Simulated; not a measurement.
# 8 H2O + 1 CH3OH in a periodic box: molecular dynamics, part 2 of 3

Aim: see how the packed molecules move, order and perhaps react. The start is relaxed first. Runs: 300 steps of 0.5 fs under a Langevin thermostat at 1500 K; 400 steps of 0.5 fs under a Nosé-Hoover thermostat at 1500 K. The molecules were packed at random to 1.059 g/cm³.

DFT LDA, plane waves, PAW, scalar-relativistic, no spin polarisation. The steps go on from the part before.

**6. What the atoms did**

One step in 22; energies are changes from step 0; msd is the mean square displacement from the start, the centre of mass held:

```tsv
time (fs)	T (K)	potential energy change (meV/atom)	msd H (Å²)	msd C (Å²)	msd O (Å²)
0.0	1450	0.0	0.000	0.000	0.000
11.0	728	123.3	0.084	0.011	0.019
22.0	897	142.3	0.192	0.053	0.049
33.0	1206	157.0	0.245	0.149	0.089
44.0	1052	186.8	0.289	0.219	0.121
55.0	1337	174.5	0.413	0.145	0.141
66.0	1560	154.3	0.500	0.207	0.171
77.0	1212	218.5	0.619	0.267	0.194
88.0	1844	216.6	0.741	0.213	0.254
99.0	1415	195.3	0.842	0.296	0.334
110.0	1626	175.0	0.958	0.329	0.419
121.0	1448	201.4	1.193	0.550	0.502
132.0	1281	180.7	1.380	0.782	0.558
143.0	1367	167.9	1.516	0.843	0.637
150.0	1410	164.0	1.648	0.867	0.661
```

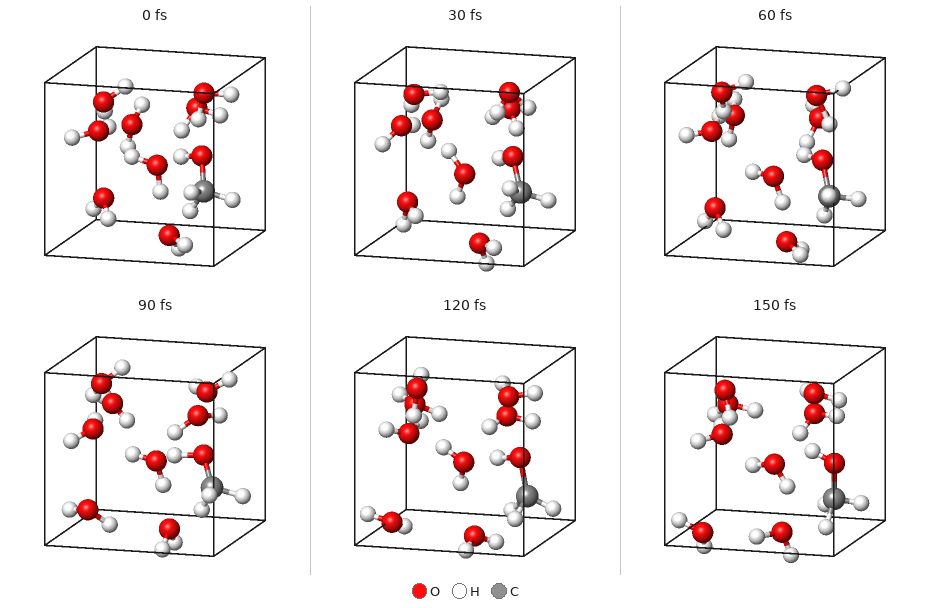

Six frames of the run, seen slightly off an axis. Each atom of the cell is drawn once. Atoms are followed across the cell's faces. Sticks are the contacts of the first frame, kept unless stretched by 40 %.

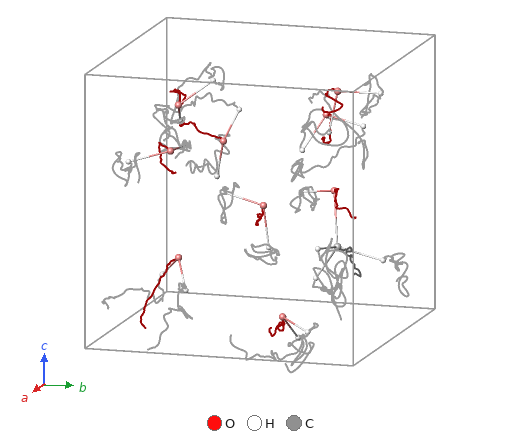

The track of every atom over the whole run, drawn from its starting place (pale balls).

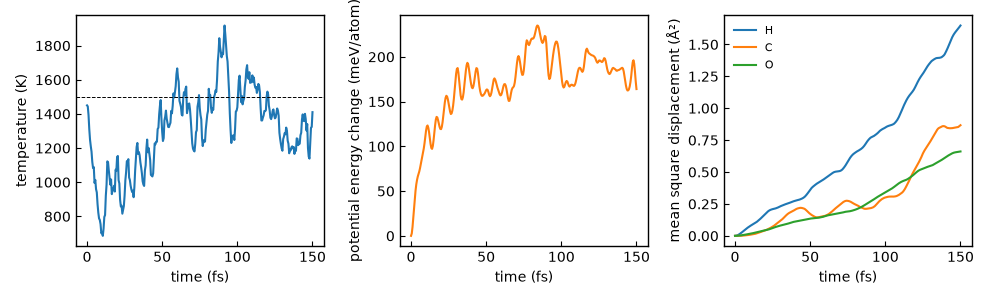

Time series of the run, each on its own scale. The dashed line is the set temperature.

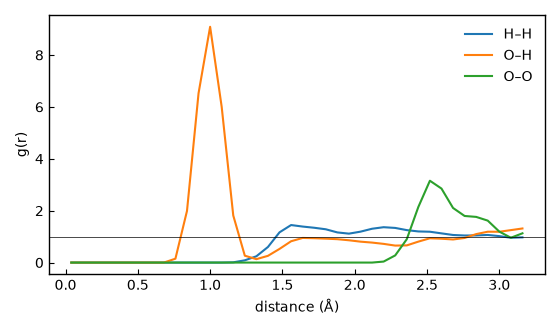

Pair distribution functions over the second half of the run, in bins of 0.08 Å, lightly smoothed, out to 3.3 Å.

First peaks of g(r) (not always the tallest), and, where a minimum follows, the mean number of second-named atoms round a first-named one up to the next minimum:

```tsv
pair	peak (Å)	height	minimum (Å)	neighbours
H–H	1.56	1.4	-	-
O–H	1.00	9.1	1.32	1.9
O–O	2.52	3.2	-	-
```

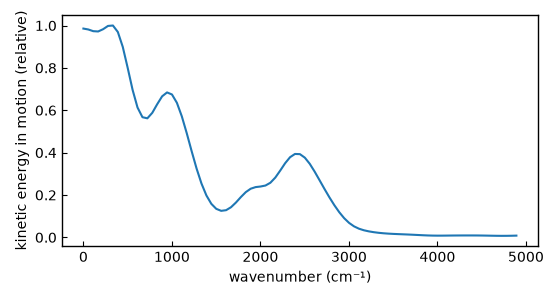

Power spectrum of the mass-weighted velocities; a run of 150 fs resolves no finer than about 440 cm⁻¹.

Maxima of the velocity power spectrum (cm⁻¹, relative height; resolution about 440 cm⁻¹): 330 (100), 950 (68), 2390 (39).

**7. Positions and forces**

Extended XYZ, with forces in eV/Å:

```xyz
30
Lattice="6.513 0.000 0.000 0.000 6.513 0.000 0.000 0.000 6.513" Properties=species:S:1:pos:R:3:forces:R:3 pbc="T T T" time_fs=50.0 T=1295 dE=4.8854
O     1.331    0.305    0.703    3.729    3.586    2.898
H     0.943   -0.143    0.009   -1.192   -1.767   -3.067
H     2.117    0.941    0.473   -2.044   -1.876   -0.100
O     3.935    3.838    0.051   -1.050   -0.438    1.397
H     4.589    4.620    0.127    0.199   -0.480   -0.687
H     3.219    4.181   -0.531   -0.212   -0.043   -0.447
O     4.261    3.401    2.583   -1.616    0.065   -1.435
H     3.822    2.592    2.885    0.177   -0.943    1.495
H     3.761    3.361    1.653    1.569    1.405    0.454
O     3.460    0.783    4.082    0.136   -0.244   -0.448
H     2.476    0.588    4.218    0.071    1.303    0.413
H     3.654   -0.103    3.741    1.436    0.112    0.033
O     5.583    5.481    6.086    2.346    2.712   -0.149
H     5.442    6.484    6.412    0.225   -1.601   -1.563
H     6.077    5.457    5.064   -2.423    0.452    2.108
O     2.235    4.575    4.702   -1.207   -1.662   -2.714
H     2.650    4.576    3.710   -1.170   -0.578    2.790
H     1.478    3.837    4.682    2.129    1.907   -0.202
O     5.233    1.790    5.881    0.059   -1.682   -2.322
H     4.681    1.724    5.006    0.851   -0.800    1.313
H     4.635    2.408    6.317   -0.333    1.504    0.850
O     1.169    1.024    4.041    2.748    2.530    3.844
H     0.971    0.778    3.213   -2.147   -1.632   -4.975
H     0.519    0.956    4.689   -2.749   -0.119    1.647
C     5.881    6.124    2.472    0.663    1.065   -2.078
O     5.386    5.683    3.751    0.709   -1.458   -2.517
H     5.498    7.190    2.205   -0.018   -1.292    0.498
H     4.810    4.847    3.520    1.154    0.510    0.211
H     7.018    6.266    2.138   -1.388   -0.763    1.649
H     5.699    5.452    1.562   -0.648    0.226    1.102
30
Lattice="6.513 0.000 0.000 0.000 6.513 0.000 0.000 0.000 6.513" Properties=species:S:1:pos:R:3:forces:R:3 pbc="T T T" time_fs=100.0 T=1439 dE=5.3717
O     1.926    0.024    0.102   -3.205    0.831   -0.960
H     1.552   -0.910    0.020    0.407    1.525    0.107
H     1.030    0.583   -0.293    4.134   -2.030    1.245
O     3.589    3.746    0.140   -0.014    1.261   -2.582
H     4.422    3.836   -0.426   -0.950    0.020    0.920
H     2.946    4.093   -0.665    1.085   -0.566    1.484
O     4.238    3.423    2.833    1.244    0.383    1.248
H     4.213    2.547    3.360   -1.099   -0.099   -1.585
H     3.816    3.614    1.977   -0.049   -1.107   -0.865
O     3.650    1.044    3.645    0.118   -1.563   -0.166
H     2.771    0.589    3.816   -0.121    1.498    0.364
H     4.186    0.223    3.360    0.216    0.601    0.723
O     6.074    5.980    5.909   -1.418   -0.428    0.128
H     5.835    6.918    6.254    0.096   -0.898   -0.210
H     5.247    5.441    6.021    0.602    0.711   -0.167
O     2.692    4.638    4.299   -0.802    0.613    0.028
H     3.125    4.169    3.540    0.931   -1.239    0.356
H     2.420    5.404    3.761   -0.685    0.583    0.923
O     5.311    1.888    5.844    2.200   -0.295   -0.243
H     4.868    1.194    5.338   -1.385    0.170   -0.854
H     4.714    2.369    6.409   -1.593   -0.041    0.778
O     1.020    0.758    4.166   -2.008    0.668   -1.178
H     0.588    1.500    3.568    1.146   -2.062    1.608
H     0.258    0.035    4.335    1.080    1.333   -0.079
C     5.977    6.276    2.199   -1.776   -4.062    0.177
O     5.405    5.686    3.369    0.382    4.667    1.097
H     5.435    7.177    2.127    0.222    2.416    0.109
H     5.192    4.808    3.581   -0.418   -3.211   -1.025
H     7.056    6.207    2.431   -0.136    0.504   -1.643
H     5.384    5.772    1.365    1.799   -0.184    0.262
30
Lattice="6.513 0.000 0.000 0.000 6.513 0.000 0.000 0.000 6.513" Properties=species:S:1:pos:R:3:forces:R:3 pbc="T T T" time_fs=150.0 T=1410 dE=4.9196
O     2.769    0.232   -0.373   -1.693   -2.038   -1.177
H     2.735   -0.682    0.027    0.467    0.695    0.133
H     1.988    0.052   -1.054    1.248    1.385    1.246
O     3.438    3.491   -0.018    3.815   -2.546    3.702
H     4.358    2.803   -0.034   -3.021    2.499   -0.679
H     3.236    3.777   -0.900   -0.290    0.557   -1.851
O     4.498    3.521    2.772    0.533   -0.391    0.780
H     4.166    2.598    2.614   -0.178   -0.106    0.589
H     4.431    3.996    1.948   -0.204    0.364   -1.346
O     3.794    1.294    3.612   -0.783    0.002   -0.098
H     2.840    0.980    3.723    0.867   -0.100   -0.262
H     4.527    0.590    3.460   -1.257    0.056    0.481
O     6.165    5.562    5.909    1.320   -0.472   -1.091
H     5.877    6.436    5.658   -0.035    1.983   -0.498
H     5.364    5.070    5.825   -1.619   -1.496    0.136
O     2.819    4.558    4.398   -2.257    1.949    1.388
H     3.354    4.167    3.743    1.958   -1.557   -2.562
H     3.085    5.498    4.421   -0.075    0.049    0.310
O     5.292    1.862    5.619    1.057    0.060   -1.844
H     5.616    2.145    4.674   -0.629   -0.185    2.329
H     4.412    1.530    5.311   -0.594   -0.379   -0.127
O     1.035    0.675    4.140    1.674    2.580    0.385
H     0.843    1.664    3.925    0.287   -2.532    0.177
H     0.532    0.022    3.605   -0.594    0.688   -0.468
C     5.312    6.072    1.798   -0.151   -1.481   -1.551
O     5.574    6.166    3.194    0.501    0.107   -1.710
H     4.987    7.014    1.625   -1.509    3.495   -0.961
H     5.616    5.331    3.615   -0.075   -2.451    1.008
H     5.956    5.962    0.852    1.385   -0.636    2.351
H     4.457    5.475    1.378   -0.148   -0.101    1.209
```

Reading of run 1. Against a set 1500 K the second half averages 1428 K with a spread of 174 K (in equilibrium 30 atoms would scatter by about 224 K, over a far longer run). Over the second half H atoms stand 1.0 Å (root mean square) from where they began, and the farthest move is 1.9 Å.

**8. Run 2**

400 steps of 0.5 fs under a Nosé-Hoover thermostat at 1500 K, starting from the last frame of an earlier run, with new velocities. H is given a mass of 2.014 u.

Input file input.yaml:

```yaml
crystal:
  lattice:
    - [6.513188, 0.0, 0.0]
    - [0.0, 6.513188, 0.0]
    - [0.0, 0.0, 6.513188]
  atoms:
    - { symbol: O, position: [0.42507144, 0.03565247, -0.05722146] }
    - { symbol: H, position: [0.41989173, -0.10473463, 0.00410143] }
    - { symbol: H, position: [0.30522759, 0.00796807, -0.16180363] }
    - { symbol: O, position: [0.52778231, 0.53593106, -0.00269019] }
    - { symbol: H, position: [0.66912482, 0.43039138, -0.00524205] }
    - { symbol: H, position: [0.49689575, 0.57983523, -0.13821188] }
    - { symbol: O, position: [0.69060133, 0.54064434, 0.4256026] }
    - { symbol: H, position: [0.63957411, 0.39879924, 0.40127075] }
    - { symbol: H, position: [0.68031417, 0.61356287, 0.29904497] }
    - { symbol: O, position: [0.58257848, 0.19867243, 0.5545151] }
    - { symbol: H, position: [0.43607208, 0.15052103, 0.57159411] }
    - { symbol: H, position: [0.69508321, 0.09065057, 0.531177] }
    - { symbol: O, position: [0.94650381, 0.85399846, 0.90723877] }
    - { symbol: H, position: [0.9022428, 0.98806741, 0.86873067] }
    - { symbol: H, position: [0.82348025, 0.778442, 0.89435965] }
    - { symbol: O, position: [0.43281367, 0.69978379, 0.67525697] }
    - { symbol: H, position: [0.51493638, 0.63975266, 0.57473879] }
    - { symbol: H, position: [0.47371646, 0.84413076, 0.67871955] }
    - { symbol: O, position: [0.81255802, 0.28587758, 0.86274722] }
    - { symbol: H, position: [0.86222446, 0.32930326, 0.7176858] }
    - { symbol: H, position: [0.67747463, 0.23498571, 0.81549357] }
    - { symbol: O, position: [0.15888491, 0.10358213, 0.63566158] }
    - { symbol: H, position: [0.12937462, 0.25552444, 0.60257772] }
    - { symbol: H, position: [0.08171381, 0.00334605, 0.55355598] }
    - { symbol: C, position: [0.81555586, 0.9321979, 0.27611427] }
    - { symbol: O, position: [0.85583533, 0.94672966, 0.49041708] }
    - { symbol: H, position: [0.7656615, 1.07692568, 0.24950731] }
    - { symbol: H, position: [0.86222154, 0.81845408, 0.5549653] }
    - { symbol: H, position: [0.9144791, 0.91533744, 0.13085116] }
    - { symbol: H, position: [0.68435028, 0.84066411, 0.21156128] }
basis:
  ecutwfc: 420.0
kpoints:
  mp_grid: { grid: [1, 1, 1] }
hamiltonian:
  xc: lda
scf:
  occupations: { method: fermi_dirac, width: 0.02 }
  lower_state_search: "off"
md:
  timestep: 0.5
  n_steps: 400
  ensemble: nvt_nose_hoover
  temperature: 1500.0
  initial_velocities: maxwell_boltzmann
  seed: 327553
  nose_hoover: { tau: 100.0, chain_length: 1 }
  masses: [{ species: H, mass: 2.014 }]
```

Command:

```sh
> dft run input.yaml --threads 1 --pin off --max-ram 3072MiB --backend cpu --events-out ev --progress --plain --runs-dir out
```

What it wrote (excerpt; [...] marks lines left out):

```text
Warning: md: disabling space-group detection — thermal motion breaks the input geometry's symmetry, so no spatial operation reduces the k-mesh or symmetrises the density; time reversal is kept, so that k and −k are solved as one point where they differ and the mesh holds both, and exact [...]
Warning: RAYON_NUM_THREADS=1 ignored (pool sized by the plan → 1); use --threads N
[...]
Pseudopotentials: kind: paw
Pseudopotential: O, paw, valence charge 6, recommended cutoff 420 eV (normal), O.paw
Pseudopotential: H, paw, valence charge 1, recommended cutoff 420 eV (normal), H.paw
[...]
Symmetry: 1 space group operations
k-points: 1
[...]
SCF iter   1: F=—  HF=-5551.576003 eV  |F-HF|=—  |Δ(HF+E_count)|=         —  Δρ=9.77e-3  dr2=1.94e-1  ethr=1.77e-3  ⟨swp⟩=6.0  Hψ=327  notcnv=0  defer=9
[...]
md step     0: t =     0.00 fs  T =  1500.0 K  F+E_penalty+E_count = -5551.50695387 eV  E_kin = 5.622810 eV  conserved = -5545.88414392 eV  (10 SCF iters)
[...]
md step     6: t =     3.00 fs  T =  1393.4 K  F+E_penalty+E_count = -5551.10701633 eV  E_kin = 5.223322 eV  conserved = -5545.88383137 eV  (4 SCF iters)
md step     7: t =     3.50 fs  T =  1382.2 K  F+E_penalty+E_count = -5551.06480940 eV  E_kin = 5.181148 eV  conserved = -5545.88387188 eV  (3 SCF iters)
```

**9. More of the same log: dynamics from the last frame of the run before**

Output, continued (excerpt; [...] marks lines left out):

```text
md step     8: t =     4.00 fs  T =  1370.8 K  F+E_penalty+E_count = -5551.02188601 eV  E_kin = 5.138342 eV  conserved = -5545.88384687 eV  (4 SCF iters)
[...]
md step    23: t =    11.50 fs  T =  1419.5 K  F+E_penalty+E_count = -5551.20842020 eV  E_kin = 5.321221 eV  conserved = -5545.89270002 eV  (4 SCF iters)
[...]
  atom   4  O      2.38030024     4.12366982    -3.39579143
  atom   5  H     -0.35544681    -0.32879746    -1.88745741
  atom   6  H     -2.85527572    -3.48349191     5.88814822
  atom   7  O      0.97046795    -0.86991821    -0.49346712
  atom   8  H     -0.33803712     1.48044044     0.79733666
[...]
--- MD trajectory: 400 steps, t = 0.0 → 200.0 fs ---
  final state: T = 1508.0 K   F+E_penalty+E_count = -5550.03369644 eV   E_kin = 5.652722 eV
  conserved energy: peak-to-peak 1.962e-2 eV (6.539e-4 eV/atom) over 200.0 fs
```

Run time: 6 min. Hardware: 1 thread of Arm Neoverse V1, shared host; peak memory 0.33 GiB.

**10. The trajectory**

One step in 21; energies are changes from step 0; msd is the mean square displacement from the start, the centre of mass held:

```tsv
time (fs)	T (K)	potential energy change (meV/atom)	conserved energy change (meV/atom)	msd H (Å²)	msd C (Å²)	msd O (Å²)
0.0	1500	0.0	0.00	0.000	0.000	0.000
10.5	1365	16.8	-0.24	0.125	0.037	0.018
21.0	1151	44.4	-0.04	0.353	0.061	0.062
31.5	1477	5.0	0.01	0.456	0.029	0.144
42.0	1514	1.7	-0.07	0.634	0.041	0.256
52.5	1389	18.9	-0.10	0.931	0.121	0.368
63.0	1224	41.4	0.02	1.171	0.192	0.483
73.5	1470	13.0	0.07	1.336	0.271	0.595
84.0	1512	10.5	0.04	1.513	0.525	0.709
94.5	1495	15.2	-0.05	1.714	0.730	0.827
105.0	1517	15.3	0.01	1.825	1.113	0.973
115.5	1251	51.2	0.11	2.057	1.559	1.107
126.0	1391	36.5	0.01	2.340	1.690	1.200
136.5	1511	24.6	-0.11	2.536	1.961	1.275
147.0	1224	64.2	0.22	2.905	2.154	1.324
157.5	1598	20.9	-0.14	2.955	1.904	1.344
168.0	1501	37.3	0.14	3.143	1.788	1.344
178.5	1272	70.1	0.17	3.594	2.233	1.360
189.0	1633	28.5	-0.20	3.889	2.414	1.352
199.5	1519	47.6	0.16	4.124	2.249	1.386
200.0	1508	49.1	0.13	4.128	2.265	1.389
```

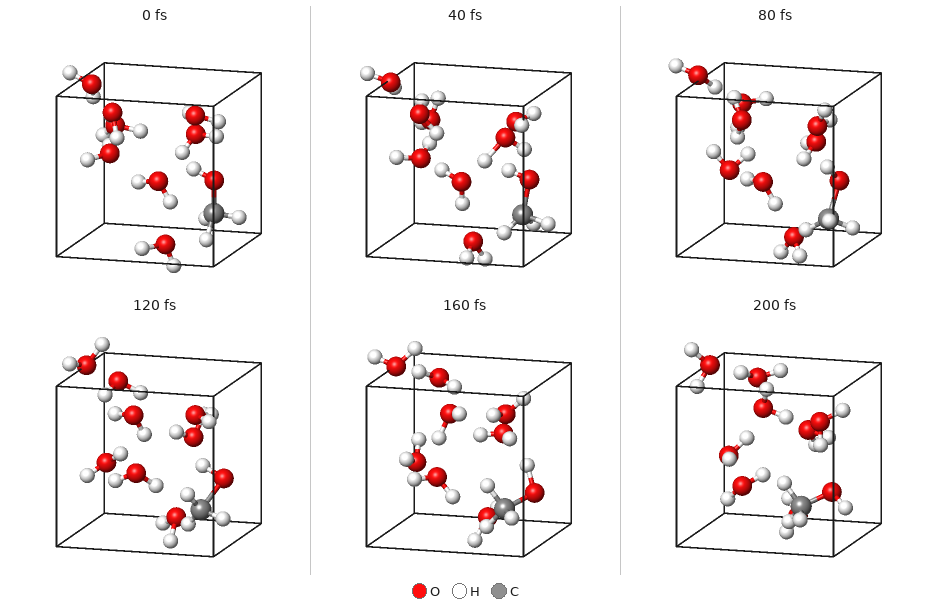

Six frames of the run, seen slightly off an axis. Each atom of the cell is drawn once. Atoms are followed across the cell's faces. Sticks are the contacts of the first frame, kept unless stretched by 40 %.

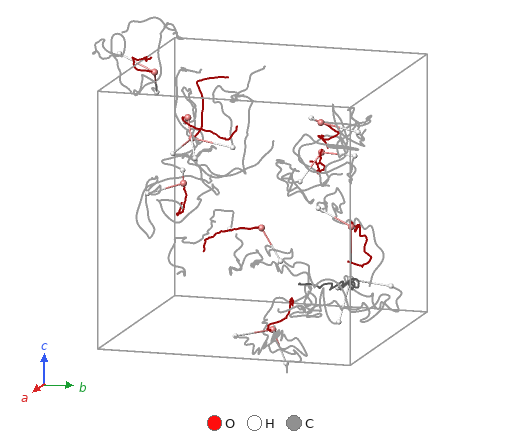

The track of every atom over the whole run, drawn from its starting place (pale balls).

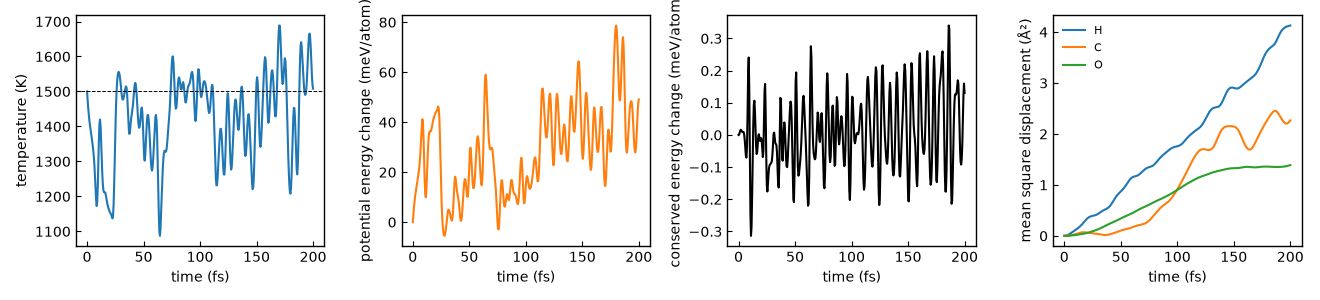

Time series of the run, each on its own scale. The dashed line is the set temperature.

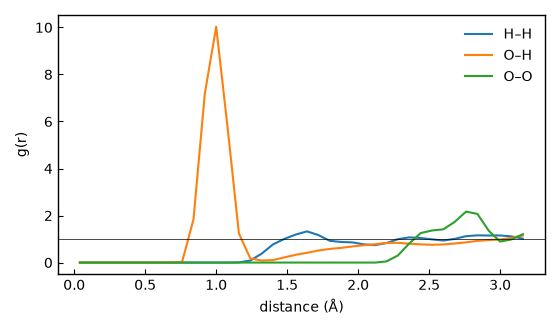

Pair distribution functions over the second half of the run, in bins of 0.08 Å, lightly smoothed, out to 3.3 Å.

First peaks of g(r) (not always the tallest), and, where a minimum follows, the mean number of second-named atoms round a first-named one up to the next minimum:

```tsv
pair	peak (Å)	height	minimum (Å)	neighbours
H–H	1.64	1.3	2.12	2.1
O–H	1.00	10.0	1.32	1.9
O–O	2.76	2.2	-	-
```

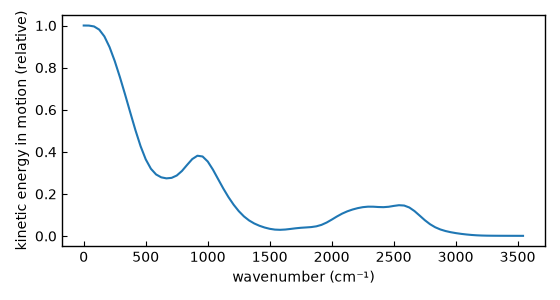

Power spectrum of the mass-weighted velocities; a run of 200 fs resolves no finer than about 330 cm⁻¹.

(Continued in part 3 of 3.)
